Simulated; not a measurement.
# Run report: HfZr2Si3, geometry relaxation (part 1 of 2)

- system: HfZr2Si3 (P6/mmm, 12 atoms in the cell)
- method: DFT PBE, scalar-relativistic, plane waves, PAW, no spin polarisation

The structure was made by a generator, so it may or may not be a known phase. Figures and captions count atoms from 1; the log counts them from 0 in places.

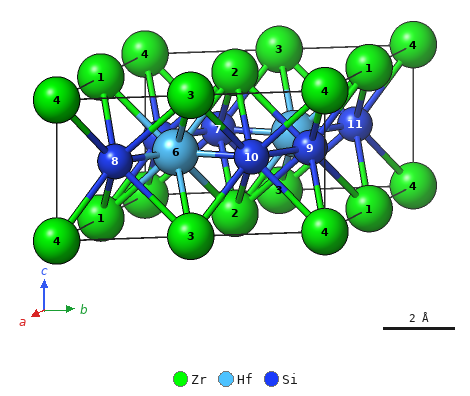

*The input geometry (ball-and-stick view of the cell of the calculation, seen slightly off an axis; atoms are numbered from 1 in the order of the input).*

Near neighbours in the crystal (not all of them lie inside the picture): Zr has 4 Hf at 3.03 Å and 8 Si at 3.04 Å; Zr has 12 Si at 3.00 Å; Hf has 3 Si at 2.28 Å and 6 Zr at 3.03 Å; Si has 1 Hf at 2.28 Å, 2 Si at 2.20 Å and 6 Zr at 3.00 to 3.04 Å.

## Input
```yaml
crystal:
  lattice:
    - [7.77156061, 0.0, 0.0]
    - [-3.88578031, 6.73036892, 0.0]
    - [0.0, 0.0, 4.07206349]
  atoms:
    - { symbol: Zr, position: [0.5, 0.0, 0.0] }
    - { symbol: Zr, position: [0.5, 0.5, 0.0] }
    - { symbol: Zr, position: [0.0, 0.5, 0.0] }
    - { symbol: Zr, position: [0.0, 0.0, 0.0] }
    - { symbol: Hf, position: [0.33333333, 0.66666667, 0.5] }
    - { symbol: Hf, position: [0.66666667, 0.33333333, 0.5] }
    - { symbol: Si, position: [0.16375999, 0.32751998, 0.5] }
    - { symbol: Si, position: [0.83624001, 0.16375999, 0.5] }
    - { symbol: Si, position: [0.67248002, 0.83624001, 0.5] }
    - { symbol: Si, position: [0.83624001, 0.67248002, 0.5] }
    - { symbol: Si, position: [0.16375999, 0.83624001, 0.5] }
    - { symbol: Si, position: [0.32751998, 0.16375999, 0.5] }
basis:
  ecutwfc: 420
kpoints:
  mp_grid: { grid: [3, 3, 4] }
hamiltonian:
  xc: pbe
scf:
  occupations: { method: gaussian, width: 0.1 }
  lower_state_search: "off"
output:
  forces: true
  stress: true
  eigenvalues: true
relax:
  adjacent_minimum: "off"
  f_tol: 0.04
  max_steps: 70
  cell: { stress_tol: 0.4 }
```

Machine: 1 thread of Arm Neoverse V2, 24 GiB of memory available, shared host.

Launched with:
```bash
dft run input.yaml --threads 1 --pin off --max-ram 2560MiB --backend cpu --events-out ev --progress --plain --runs-dir out
```

## Log
```
Engine: dft, aarch64-unknown-linux-gnu
Pseudopotentials: kind: paw
Pseudopotential: Zr, paw, valence charge 12, recommended cutoff 420 eV (normal), Zr.paw
Pseudopotential: Hf, paw, valence charge 26, recommended cutoff 420 eV (normal), Hf.paw
Pseudopotential: Si, paw, valence charge 4, recommended cutoff 420 eV (normal), Si.paw
Functional definition: PBE
  parameter kappa = 0.804
  parameter beta = 0.06672455060314922
  exchange = pbe_x(kappa = kappa, mu = beta*pi^2/3)
  correlation = pbe_c(beta = beta)
Crystal: 12 atoms, lattice volume = 212.991 Å³
Basis set: ecut = 420 eV, 4147 PW (Γ), exchange–correlation on 108×108×60 points (8 copies of the dense FFT grid, shifted against one another)
Bands: 75, of which v1, the nominal top of the filled ones, is band 62 counted from 1 (61 counted from 0)
Symmetry: 24 space group operations
Space group: P6/mmm (ITA 191), of the structure as read, at distance tolerance 6.0e-5 Å
k-points: 9 of 36
Non-local potential: Zr, projectors of the file, l = 0: 3, l = 1: 2, l = 2: 2, l = 3: 2
Non-local potential: Hf, projectors of the file, l = 0: 3, l = 1: 2, l = 2: 2, l = 3: 3
Non-local potential: Si, projectors of the file, l = 0: 2, l = 1: 2, l = 2: 2
PAW form: soft (Blöchl's): semilocal exchange-correlation on the pseudo side does not see the compensation charge
PAW one-centre angular grid: Zr, 590 points (default); XC on 64 Gauss nodes
PAW one-centre angular grid: Hf, 590 points (default); XC on 64 Gauss nodes
PAW one-centre angular grid: Si, 110 points (default); XC on 64 Gauss nodes
Initial density: superposition of atomic densities (neutral atoms: chi_scale 0, normalization atom), corrected by the library's trained network
Initial wavefunctions: pseudopotential atomic-orbital guess
Functional: x = pbe(κ = 0.804, μ = 0.2195149727645171), c = pbe(β = 0.06672455060314922)
SCF iter   1: F=—  HF=-51991.379658 eV  |F-HF|=—  |Δ(HF+E_count)|=         —  Δρ=7.65e-3  dr2=4.74e-1  ethr=1.77e-3  ⟨swp⟩=5.8  Hψ=2548  notcnv=0
preconditioner: auto → Resta (q_TF=auto, 2.493 Å⁻¹)  ε∞=8.6  [insulator: Δε(μ)=0.181 eV  Ē_g=8.063 eV  σ=0.100 eV  W_gap=0.50  n_scr=68 (ndim 8)  ℏωp=22.2 eV  f_vac=0.000  D(μ)=5.70/eV (n_scr^D=32)  ε∞_Penn≈8.6]
SCF iter   2: F=—  HF=-51991.330868 eV  |F-HF|=—  |Δ(HF+E_count)|=   4.88e-2  Δρ=3.61e-3  dr2=6.93e-2  ethr=3.82e-4  ⟨swp⟩=1.0  Hψ=783  notcnv=0  defer=1
preconditioner: auto → Kerker (q_TF=auto, 2.493 Å⁻¹)  [metal: Δε(μ)=0.047 eV  Ē_g=8.014 eV  σ=0.100 eV  W_gap=0.26  n_scr=68 (ndim 8)  ℏωp=22.2 eV  f_vac=0.000  D(μ)=5.96/eV (n_scr^D=44)]
SCF iter   3: F=—  HF=-51991.324296 eV  |F-HF|=—  |Δ(HF+E_count)|=   6.57e-3  Δρ=9.26e-4  dr2=2.35e-3  ethr=5.59e-5  ⟨swp⟩=2.0  Hψ=776  notcnv=0  defer=1
SCF iter   4: F=—  HF=-51991.324615 eV  |F-HF|=—  |Δ(HF+E_count)|=   3.18e-4  Δρ=5.60e-4  dr2=7.00e-4  ethr=1.90e-6  ⟨swp⟩=2.0  Hψ=1188  notcnv=0  defer=1
SCF iter   5: F=—  HF=-51991.323972 eV  |F-HF|=—  |Δ(HF+E_count)|=   6.43e-4  Δρ=1.35e-4  dr2=5.78e-5  ethr=5.64e-7  ⟨swp⟩=2.0  Hψ=1187  notcnv=0  defer=1
SCF iter   6: F=—  HF=-51991.323877 eV  |F-HF|=—  |Δ(HF+E_count)|=   9.45e-5  Δρ=5.21e-5  dr2=5.77e-6  ethr=4.66e-8  ⟨swp⟩=2.9  Hψ=1169  notcnv=0  defer=14
SCF iter   7: F=—  HF=-51991.323878 eV  |F-HF|=—  |Δ(HF+E_count)|=   8.69e-7  Δρ=1.24e-5  dr2=6.46e-7  ethr=4.65e-9  ⟨swp⟩=2.0  Hψ=1182  notcnv=0  defer=14
SCF iter   8: F=-51991.323878 eV  HF=-51991.323878 eV  |F-HF|=3.13e-8  |Δ(HF+E_count)|=   7.20e-8  Δρ=2.90e-6  dr2=2.72e-8  ethr=8.06e-11  ⟨swp⟩=10.4  Hψ=2911  notcnv=0
SCF 1 converged in 8 iterations: F = -51991.323878 eV  dr2 = 2.72e-8
  greatest PAW one-centre occupation: 0.998 electrons in one spin orbital (limit 2), on the Hf atom at site 5 (counted from 0), in its partial waves of l = 0
relax step   1: F+E_penalty+E_count = -51991.32387791 eV  Δ(F+E_penalty+E_count) = +0.000e0 eV  max|allowed force component| = 1.927e0 eV/Å  Δτ_max = 0.0000 Å  P = +17.525 GPa  Ω = 212.991 Å³  (8 SCF iters, dr2 threshold 1.00e-7 eV, accepted)
Crystal: 12 atoms, lattice volume = 224.348 Å³
Basis set: ecut = 420 eV, 4423 PW (Γ), exchange–correlation on 108×108×60 points (8 copies of the dense FFT grid, shifted against one another)
Initial density: handed on by an earlier stage of this run
Initial wavefunctions: those handed on with the density
iter 1 solved again at ethr=1.53e-3 eV; its pass at ethr=3.10e-3 eV (dr2=1.90e0 eV) is discarded
SCF iter   1: F=—  HF=-51995.411237 eV  |F-HF|=—  |Δ(HF+E_count)|=         —  Δρ=1.35e-2  dr2=1.93e0  ethr=1.53e-3  ⟨swp⟩=1.9  Hψ=3580  notcnv=0
preconditioner: auto → Resta (q_TF=auto, 2.472 Å⁻¹)  ε∞=8.5  [insulator: Δε(μ)=0.117 eV  Ē_g=7.868 eV  σ=0.100 eV  W_gap=0.52  n_scr=68 (ndim 8)  ℏωp=21.6 eV  f_vac=0.000  D(μ)=8.39/eV (n_scr^D=68)  ε∞_Penn≈8.5]
SCF iter   2: F=—  HF=-51995.195927 eV  |F-HF|=—  |Δ(HF+E_count)|=   2.15e-1  Δρ=6.00e-3  dr2=3.06e-1  ethr=1.53e-3  ⟨swp⟩=3.1  Hψ=863  notcnv=0
SCF iter   3: F=—  HF=-51995.151016 eV  |F-HF|=—  |Δ(HF+E_count)|=   4.49e-2  Δρ=1.30e-3  dr2=4.71e-3  ethr=2.47e-4  ⟨swp⟩=2.8  Hψ=1338  notcnv=0
SCF iter   4: F=—  HF=-51995.151172 eV  |F-HF|=—  |Δ(HF+E_count)|=   1.56e-4  Δρ=6.08e-4  dr2=1.09e-3  ethr=3.80e-6  ⟨swp⟩=2.3  Hψ=1280  notcnv=0  defer=1
SCF iter   5: F=—  HF=-51995.149867 eV  |F-HF|=—  |Δ(HF+E_count)|=   1.30e-3  Δρ=1.85e-4  dr2=6.02e-5  ethr=8.82e-7  ⟨swp⟩=3.0  Hψ=1311  notcnv=0  defer=1
SCF iter   6: F=—  HF=-51995.149881 eV  |F-HF|=—  |Δ(HF+E_count)|=   1.45e-5  Δρ=8.07e-5  dr2=1.09e-5  ethr=4.85e-8  ⟨swp⟩=2.1  Hψ=1176  notcnv=0  defer=1
SCF iter   7: F=-51995.149880 eV  HF=-51995.149880 eV  |F-HF|=2.81e-9  |Δ(HF+E_count)|=   8.04e-7  Δρ=1.19e-5  dr2=2.18e-7  ethr=9.68e-10  ⟨swp⟩=12.4  Hψ=4358  notcnv=0
the search or the solves at the SCF's close seem to have found levels that the self-consistency loop had missed (the run counts 2). By its estimate they hold under 1e-12 electrons; where the run keeps them, the occupations were computed again with them
SCF 2 converged in 7 iterations: F = -51995.149880 eV  dr2 = 2.18e-7
relax step   2: F+E_penalty+E_count = -51995.14988033 eV  Δ(F+E_penalty+E_count) = -3.826e0 eV  max|allowed force component| = 7.022e-2 eV/Å  Δτ_max = 0.0510 Å  P = +4.663 GPa  Ω = 224.348 Å³  energy of the carried Pulay correction = -2.419e-3 eV  (7 SCF iters, dr2 threshold 1.20e-6 eV, accepted)
Crystal: 12 atoms, lattice volume = 221.613 Å³
Basis set: ecut = 420 eV, 4345 PW (Γ), exchange–correlation on 108×108×60 points (8 copies of the dense FFT grid, shifted against one another)
iter 1 solved again at ethr=1.40e-4 eV; its pass at ethr=3.10e-3 eV (dr2=1.74e-1 eV) is discarded
SCF iter   1: F=—  HF=-51996.252618 eV  |F-HF|=—  |Δ(HF+E_count)|=         —  Δρ=5.74e-3  dr2=1.76e-1  ethr=1.40e-4  ⟨swp⟩=2.0  Hψ=4080  notcnv=0
preconditioner: auto → Kerker (q_TF=auto, 2.477 Å⁻¹)  [metal: Δε(μ)=0.040 eV  Ē_g=8.049 eV  σ=0.100 eV  W_gap=0.22  n_scr=68 (ndim 8)  ℏωp=21.7 eV  f_vac=0.000  D(μ)=8.81/eV (n_scr^D=74)]
SCF iter   2: F=—  HF=-51996.226990 eV  |F-HF|=—  |Δ(HF+E_count)|=   2.56e-2  Δρ=2.81e-3  dr2=2.65e-2  ethr=1.40e-4  ⟨swp⟩=2.0  Hψ=798  notcnv=0
SCF iter   3: F=—  HF=-51996.223635 eV  |F-HF|=—  |Δ(HF+E_count)|=   3.36e-3  Δρ=8.64e-4  dr2=1.57e-3  ethr=2.14e-5  ⟨swp⟩=2.0  Hψ=969  notcnv=0
SCF iter   4: F=—  HF=-51996.223415 eV  |F-HF|=—  |Δ(HF+E_count)|=   2.20e-4  Δρ=2.72e-4  dr2=2.12e-4  ethr=1.26e-6  ⟨swp⟩=2.0  Hψ=1217  notcnv=0
SCF iter   5: F=—  HF=-51996.223278 eV  |F-HF|=—  |Δ(HF+E_count)|=   1.37e-4  Δρ=1.34e-4  dr2=6.82e-5  ethr=1.71e-7  ⟨swp⟩=3.0  Hψ=1506  notcnv=0
SCF iter   6: F=—  HF=-51996.223244 eV  |F-HF|=—  |Δ(HF+E_count)|=   3.42e-5  Δρ=5.68e-5  dr2=6.17e-6  ethr=5.50e-8  ⟨swp⟩=3.0  Hψ=1426  notcnv=0
SCF iter   7: F=-51996.223243 eV  HF=-51996.223243 eV  |F-HF|=4.92e-7  |Δ(HF+E_count)|=   2.77e-7  Δρ=1.41e-5  dr2=7.52e-7  ethr=9.68e-10  ⟨swp⟩=10.9  Hψ=3765  notcnv=0
SCF 3 converged in 7 iterations: F = -51996.223243 eV  dr2 = 7.52e-7
relax step   3: F+E_penalty+E_count = -51996.22324279 eV  Δ(F+E_penalty+E_count) = -1.073e0 eV  max|allowed force component| = 9.140e-2 eV/Å  Δτ_max = 0.0029 Å  P = +2.999 GPa  Ω = 221.613 Å³  energy of the carried Pulay correction = -1.848e-3 eV  (7 SCF iters, dr2 threshold 1.20e-6 eV, accepted)
Crystal: 12 atoms, lattice volume = 219.432 Å³
Basis set: ecut = 420 eV, 4337 PW (Γ), exchange–correlation on 108×108×60 points (8 copies of the dense FFT grid, shifted against one another)
iter 1 solved again at ethr=2.52e-4 eV; its pass at ethr=3.10e-3 eV (dr2=3.12e-1 eV) is discarded
SCF iter   1: F=—  HF=-51996.647090 eV  |F-HF|=—  |Δ(HF+E_count)|=         —  Δρ=7.00e-3  dr2=3.14e-1  ethr=2.52e-4  ⟨swp⟩=2.1  Hψ=4468  notcnv=0
preconditioner: auto → Kerker (q_TF=auto, 2.481 Å⁻¹)  [metal: Δε(μ)=0.042 eV  Ē_g=8.021 eV  σ=0.100 eV  W_gap=0.23  n_scr=68 (ndim 8)  ℏωp=21.9 eV  f_vac=0.000  D(μ)=7.39/eV (n_scr^D=56)]
SCF iter   2: F=—  HF=-51996.603190 eV  |F-HF|=—  |Δ(HF+E_count)|=   4.39e-2  Δρ=3.33e-3  dr2=4.39e-2  ethr=2.52e-4  ⟨swp⟩=2.0  Hψ=826  notcnv=0
SCF iter   3: F=—  HF=-51996.597201 eV  |F-HF|=—  |Δ(HF+E_count)|=   5.99e-3  Δρ=1.07e-3  dr2=2.91e-3  ethr=3.54e-5  ⟨swp⟩=2.0  Hψ=988  notcnv=0
SCF iter   4: F=—  HF=-51996.596818 eV  |F-HF|=—  |Δ(HF+E_count)|=   3.83e-4  Δρ=4.21e-4  dr2=4.64e-4  ethr=2.35e-6  ⟨swp⟩=2.1  Hψ=1229  notcnv=0
SCF iter   5: F=—  HF=-51996.596540 eV  |F-HF|=—  |Δ(HF+E_count)|=   2.78e-4  Δρ=1.93e-4  dr2=1.55e-4  ethr=3.74e-7  ⟨swp⟩=3.0  Hψ=1478  notcnv=0
SCF iter   6: F=—  HF=-51996.596491 eV  |F-HF|=—  |Δ(HF+E_count)|=   4.92e-5  Δρ=8.06e-5  dr2=1.50e-5  ethr=1.25e-7  ⟨swp⟩=2.7  Hψ=1475  notcnv=0
SCF iter   7: F=-51996.596491 eV  HF=-51996.596491 eV  |F-HF|=4.82e-7  |Δ(HF+E_count)|=   2.89e-7  Δρ=1.86e-5  dr2=9.41e-7  ethr=9.68e-10  ⟨swp⟩=8.6  Hψ=4160  notcnv=0
the search or the solves at the SCF's close seem to have found levels that the self-consistency loop had missed (the run counts 1). By its estimate they hold under 1e-12 electrons; where the run keeps them, the occupations were computed again with them
SCF 4 converged in 7 iterations: F = -51996.596491 eV  dr2 = 9.41e-7
relax step   4: F+E_penalty+E_count = -51996.59649069 eV  Δ(F+E_penalty+E_count) = -3.732e-1 eV  max|allowed force component| = 8.416e-2 eV/Å  Δτ_max = 0.0035 Å  P = +1.462 GPa  Ω = 219.432 Å³  energy of the carried Pulay correction = -1.388e-3 eV  (7 SCF iters, dr2 threshold 1.20e-6 eV, accepted)
Crystal: 12 atoms, lattice volume = 222.646 Å³
Basis set: ecut = 420 eV, 4421 PW (Γ), exchange–correlation on 108×108×60 points (8 copies of the dense FFT grid, shifted against one another)
iter 1 solved again at ethr=5.46e-6 eV; its pass at ethr=3.10e-3 eV (dr2=6.77e-3 eV) is discarded
SCF iter   1: F=—  HF=-51996.611900 eV  |F-HF|=—  |Δ(HF+E_count)|=         —  Δρ=8.75e-4  dr2=7.01e-3  ethr=5.46e-6  ⟨swp⟩=2.9  Hψ=3578  notcnv=0
preconditioner: auto → Kerker (q_TF=auto, 2.475 Å⁻¹)  [metal: Δε(μ)=0.025 eV  Ē_g=8.040 eV  σ=0.100 eV  W_gap=0.14  n_scr=68 (ndim 8)  ℏωp=21.7 eV  f_vac=0.000  D(μ)=7.23/eV (n_scr^D=56)]
SCF iter   2: F=—  HF=-51996.610954 eV  |F-HF|=—  |Δ(HF+E_count)|=   9.46e-4  Δρ=5.46e-4  dr2=2.73e-3  ethr=5.46e-6  ⟨swp⟩=1.4  Hψ=688  notcnv=0
SCF iter   3: F=—  HF=-51996.610591 eV  |F-HF|=—  |Δ(HF+E_count)|=   3.63e-4  Δρ=2.09e-4  dr2=2.23e-4  ethr=2.20e-6  ⟨swp⟩=2.0  Hψ=1009  notcnv=0
SCF iter   4: F=—  HF=-51996.610554 eV  |F-HF|=—  |Δ(HF+E_count)|=   3.77e-5  Δρ=9.43e-5  dr2=3.96e-5  ethr=1.80e-7  ⟨swp⟩=2.0  Hψ=1227  notcnv=0
SCF iter   5: F=—  HF=-51996.610550 eV  |F-HF|=—  |Δ(HF+E_count)|=   3.40e-6  Δρ=7.51e-5  dr2=5.25e-5  ethr=3.20e-8  ⟨swp⟩=3.6  Hψ=1771  notcnv=0
SCF iter   6: F=—  HF=-51996.610542 eV  |F-HF|=—  |Δ(HF+E_count)|=   8.61e-6  Δρ=2.54e-5  dr2=7.43e-6  ethr=3.20e-8  ⟨swp⟩=2.0  Hψ=823  notcnv=0
SCF iter   7: F=-51996.610541 eV  HF=-51996.610541 eV  |F-HF|=1.35e-7  |Δ(HF+E_count)|=   1.03e-6  Δρ=6.05e-6  dr2=2.04e-7  ethr=9.68e-10  ⟨swp⟩=6.4  Hψ=3820  notcnv=0
SCF 5 converged in 7 iterations: F = -51996.610541 eV  dr2 = 2.04e-7
relax step   5: F+E_penalty+E_count = -51996.61054052 eV  Δ(F+E_penalty+E_count) = -1.405e-2 eV  max|allowed force component| = 9.306e-3 eV/Å  Δτ_max = 0.0036 Å  P = -0.153 GPa  Ω = 222.646 Å³  energy of the carried Pulay correction = -2.065e-3 eV  (7 SCF iters, dr2 threshold 1.20e-6 eV, accepted)
Basis set: ecut = 420 eV, 4421 PW (Γ), exchange–correlation on 120×120×48 points (8 copies of the dense FFT grid, shifted against one another)
Initial wavefunctions: pseudopotential atomic-orbital guess (no wavefunctions were taken with the density)
iter 1 solved again at ethr=1.30e-6 eV; its pass at ethr=3.10e-3 eV (dr2=1.61e-3 eV) is discarded
SCF iter   1: F=—  HF=-51996.626674 eV  |F-HF|=—  |Δ(HF+E_count)|=         —  Δρ=2.37e-4  dr2=1.53e-5  ethr=1.30e-6  ⟨swp⟩=3.1  Hψ=4045  notcnv=0
preconditioner: auto → Kerker (q_TF=auto, 2.475 Å⁻¹)  [metal: Δε(μ)=0.016 eV  Ē_g=8.037 eV  σ=0.100 eV  W_gap=0.09  n_scr=68 (ndim 8)  ℏωp=21.7 eV  f_vac=0.000  D(μ)=7.28/eV (n_scr^D=56)]
SCF iter   2: F=—  HF=-51996.626793 eV  |F-HF|=—  |Δ(HF+E_count)|=   1.19e-4  Δρ=1.38e-4  dr2=1.10e-5  ethr=1.23e-8  ⟨swp⟩=2.0  Hψ=1228  notcnv=0
SCF iter   3: F=—  HF=-51996.626591 eV  |F-HF|=—  |Δ(HF+E_count)|=   2.02e-4  Δρ=6.66e-5  dr2=1.56e-6  ethr=8.85e-9  ⟨swp⟩=2.1  Hψ=1173  notcnv=0
SCF iter   4: F=—  HF=-51996.626596 eV  |F-HF|=—  |Δ(HF+E_count)|=   5.48e-6  Δρ=3.49e-6  dr2=1.39e-8  ethr=1.26e-9  ⟨swp⟩=2.0  Hψ=1224  notcnv=0
SCF iter   5: F=-51996.626596 eV  HF=-51996.626596 eV  |F-HF|=5.46e-10  |Δ(HF+E_count)|=   3.89e-8  Δρ=1.80e-6  dr2=4.01e-9  ethr=6.19e-12  ⟨swp⟩=5.8  Hψ=2635  notcnv=0
SCF 6 converged in 5 iterations: F = -51996.626596 eV  dr2 = 4.01e-9
relax step   6: F+E_penalty+E_count = -51996.62659636 eV  Δ(F+E_penalty+E_count) = -1.606e-2 eV  max|allowed force component| = 7.805e-3 eV/Å  Δτ_max = 0.0000 Å  P = -0.084 GPa  Ω = 222.646 Å³  stress off target by 9.40e-2 GPa  SCF on the basis re-selected at this cell (its energy is not comparable with the rows above)  (5 SCF iters)
```

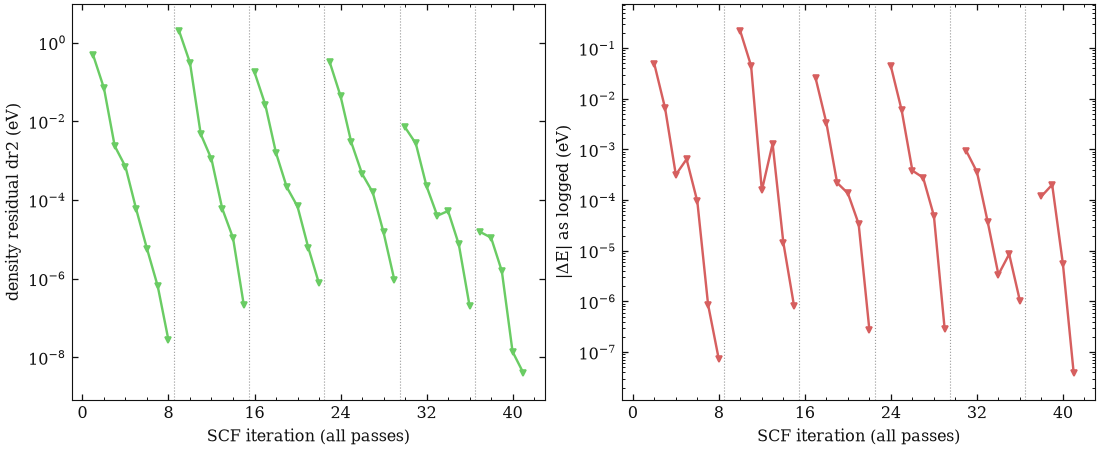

*Convergence of the self-consistent field: density residual dr2 and size of the energy change against the SCF iteration. The dotted lines part the SCF passes of the relaxation: geometry steps, rejected trials and re-solves on a re-selected basis.*

The 6 passes take 5 to 8 iterations each, 41 in all.

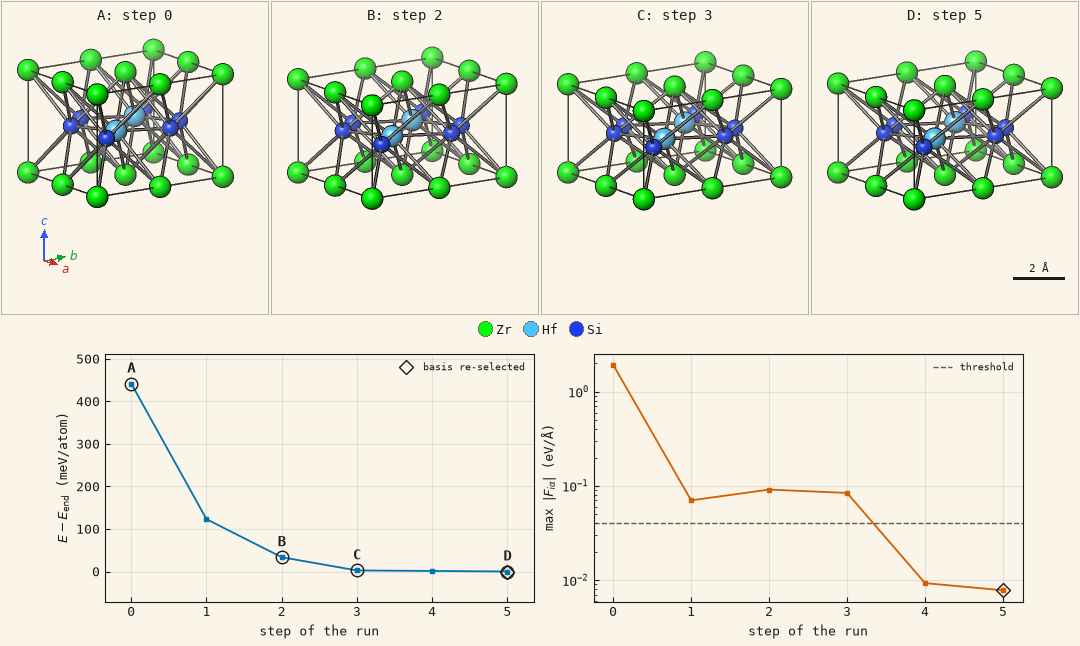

*Frames of the relaxation (ball-and-stick view of the cell of the calculation, seen slightly off an axis) above the curves, on which the letters mark them (the first geometry is step 0 here and step 1 in the log).*

Cost: the PBE cell relaxation behind this (12 atoms in its input) took 77 s (wall time) on one thread of Arm Neoverse V2. The machine was shared, so the time is rough. The program was a development build.
